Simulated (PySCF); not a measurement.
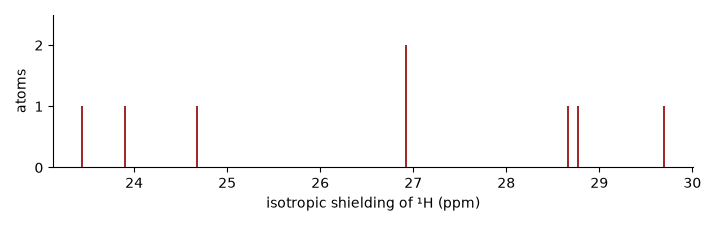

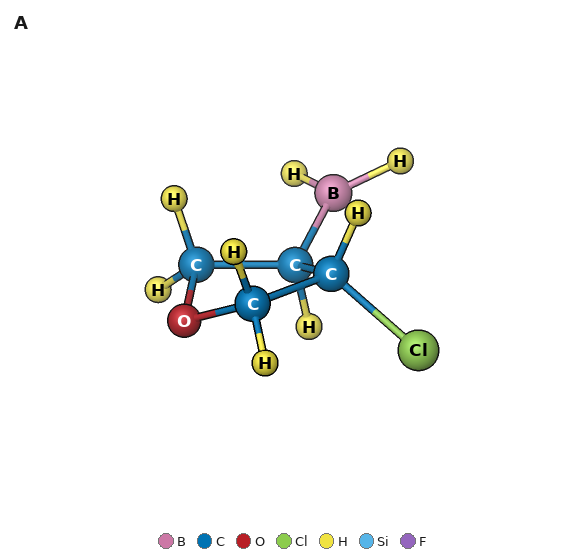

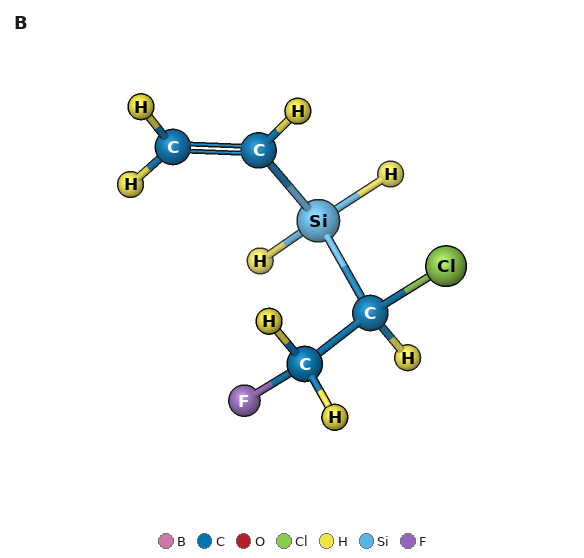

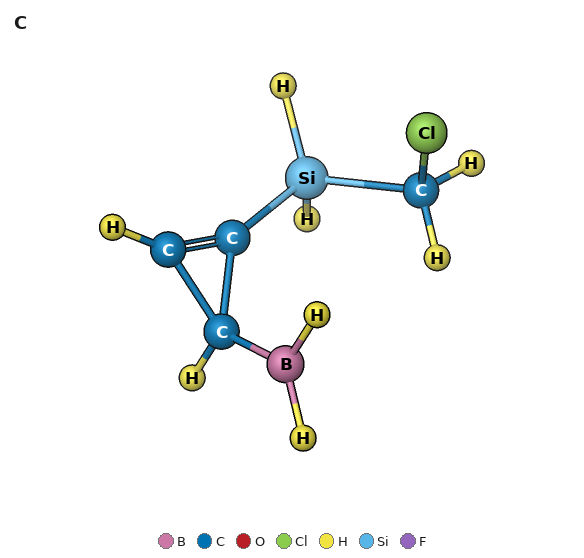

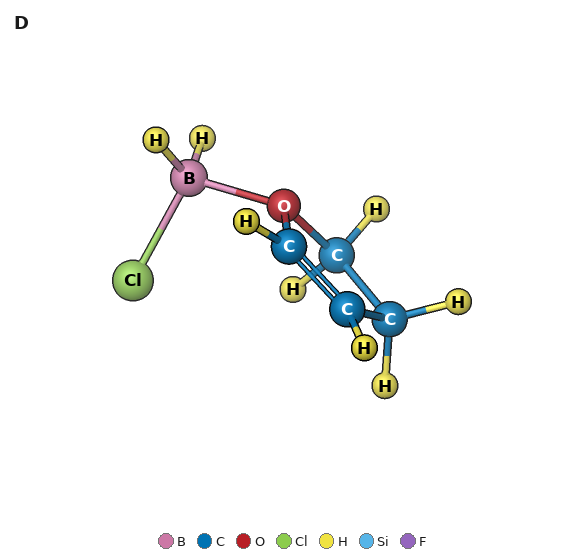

The sticks are computed shieldings of one of the molecules, for one fixed geometry (GFN2-xTB) with near-equal lines merged to their mean. Low shielding means a high chemical shift. Method: GIAO PBE0/pcSseg-1 NMR shielding, non-relativistic, gas phase (PySCF 2.14.0).

Match the spectrum to a structure.

C, `B[C@H]1C=C1[SiH2]CCl`. Its 8 H atoms give lines at 23.44, 23.90, 24.68, 26.92 (2 atoms), 28.66, 28.77, 29.69 ppm.

The geometry is semi-empirical. Around B, Si such bond lengths and angles can be off by a tenth of an ångström or more and by several degrees, and values that hang on the shape move with them.

Timing: 4 timed runs behind this (PBE0/pcSseg-1 NMR shielding; inputs of 15 atoms) took 46 to 59 s of wall time each, on one thread of Arm Neoverse N1. The hosts were shared, so the times are rough.
